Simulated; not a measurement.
LiEu$_{3}$: single-point calculation

- system: LiEu$_{3}$ (slab, 4 atoms in the cell)
- method: DFT, b3-lyp, plane waves, PAW

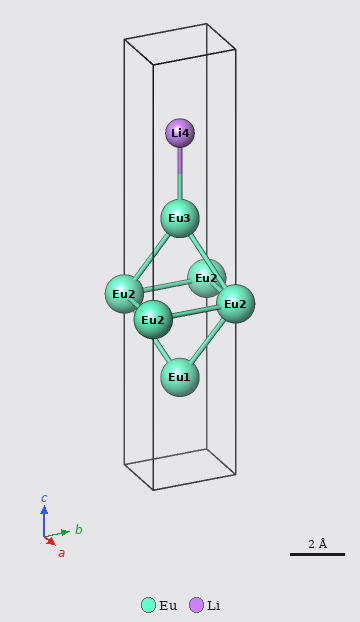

Figure 1. The input geometry (ball-and-stick view of the cell of the calculation, with the vacuum cut short, seen slightly off an axis; atoms are numbered from 1 in the order of the input). Near neighbours in the crystal (not all of them lie inside the picture): Eu has 6 Eu at 3.75 to 3.80 Å; Eu has 8 Eu at 3.75 to 3.81 Å; Eu has 6 Eu at 3.80 to 3.81 Å and 1 Li at 3.30 Å; Li has 1 Eu at 3.30 Å.

**The input**
```yaml
crystal:
  lattice:
    - [3.7975492823, 0.0, 0.0]
    - [-1.2658497608, 3.5803637992, 0.0]
    - [0.0, 0.0, 25.2013720098]
  atoms:
    - { symbol: Eu, position: [0.5, 0.5, 0.337283224], spin: 7.76 }
    - { symbol: Eu, position: [0.0, 0.0, 0.4578892639], spin: 7.72 }
    - { symbol: Eu, position: [0.5, 0.5, 0.5813594436], spin: 7.76 }
    - { symbol: Li, position: [0.5, 0.5, 0.7124128392], spin: 1.0 }
basis:
  ecutwfc: 420
kpoints:
  mp_grid: { grid: [8, 8, 1] }
hamiltonian:
  xc: b3-lyp
scf:
  occupations: { method: gaussian, width: 0.1 }
  lower_state_search: "off"
  max_iter: 80
output:
  forces: true
  eigenvalues: true
magnetization:
  spin_polarized: true
efield:
  axis: 3
  dipole_correction: true
  ramp_width: 0.04
```

Machine: 4 threads of Arm Neoverse V2, 24 GiB of memory available, shared host.

Run as:
```bash
dft run input.yaml --threads 4 --pin off --max-ram 10240MiB --backend cpu --events-out ev --progress --plain --runs-dir out
```

**The program's output**
```
Error: YAML parse error: error: line 16 column 7: hamiltonian.xc: unknown variant `b3-lyp`, expected one of `lda`, `lda-pw`, `pw92`, `pbe`, `pbesol`, `rpbe`, `revpbe`, `blyp`, `pbe0`, `revpbe0`, `b3lyp`, `b3lyp5`, `hse06`, `wpbeh`, `hiss`, `lc_wpbe`, `cam_b3lyp`, `hf`, `r2scan`, `r2scanh`, `r2scan0`, `r2scan50`
  --> <input>:16:7
   |
14 |   mp_grid: { grid: [8, 8, 1] }
15 | hamiltonian:
16 |   xc: b3-lyp
   |       ^ hamiltonian.xc: unknown variant `b3-lyp`, expected one of `lda`, `lda-pw`, `pw92`, `pbe`, `pbesol`, `rpbe`, `revpbe`, `blyp`, `pbe0`, `revpbe0`, `b3lyp`, `b3lyp5`, `hse06`, `wpbeh`, `hiss`, `lc_wpbe`, `cam_b3lyp`, `hf`, `r2scan`, `r2scanh`, `r2scan0`, `r2scan50`
17 | scf:
18 |   occupations: { method: gaussian, width: 0.1 }
   |
```

**Outcome**

```tsv
quantity	value
outcome	refused by the program
```

This input holds a deliberate fault: an unknown functional (`hamiltonian.xc`). The program refused the input: “YAML parse error: error: line 16 column 7: hamiltonian.xc: unknown variant `b3-lyp`, expected one of `lda`, `lda-pw`, `pw92`, `pbe`, `pbesol`, `rpbe`, `revpbe`, `blyp`, `pbe0`, `revpbe0`, `b3lyp`, `b3lyp5`, `hse06`, `wpbeh`, `hiss`, `lc_wpbe`, `cam_b3lyp`, `hf`, `r2scan`, `r2scanh`, `r2scan0`, `r2scan50` …”

Cost: the run behind this (4 atoms in its input) lasted 0.02 s of wall time on 4 threads of Arm Neoverse V2. The machine was shared, and the program was a development build.
